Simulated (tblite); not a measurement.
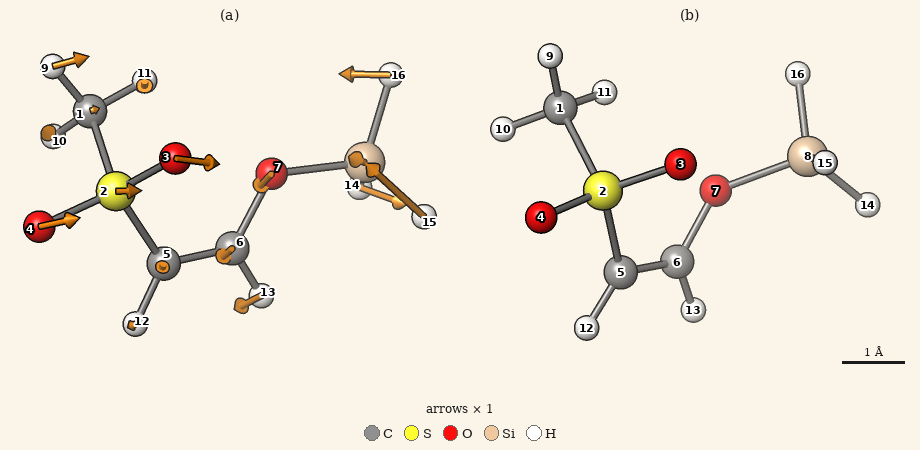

The structure of C$_{3}$H$_{8}$O$_{3}$SSi before (left) and after (right) a relaxation, at one scale. The orange arrows give the displacements, at their true length.

The picture is a ball-and-stick view, seen at a tilt.

These are results of GFN2-xTB geometry optimisation, gas phase in tblite 0.8.0, not measurements. 

> Summarise the run.

The atom that moves furthest after the best rigid fit is H15 (1.73 Å). Largest moves by element: H 1.73 Å, O 0.91 Å, C 0.62 Å, Si 0.49 Å, S 0.45 Å. Near-neighbour distances that change, for instance: S2–C5 1.721 → 1.788 Å, C1–S2 1.765 → 1.812 Å, C6–O7 1.371 → 1.327 Å, S2–O3 1.470 → 1.439 Å. Among the angles between lasting bonds that change: O7–Si8–H16 109.7° → 96.9°, C6–O7–Si8 121.6° → 133.8°, H15–Si8–H16 110.7° → 116.9°. Among other motions, groups turn about C6–O7 by about 70°. After 176 geometry steps the energy has fallen by 8.45 kcal/mol. Cost: 1.1 s on 1 thread of Arm Neoverse V2 (shared host).
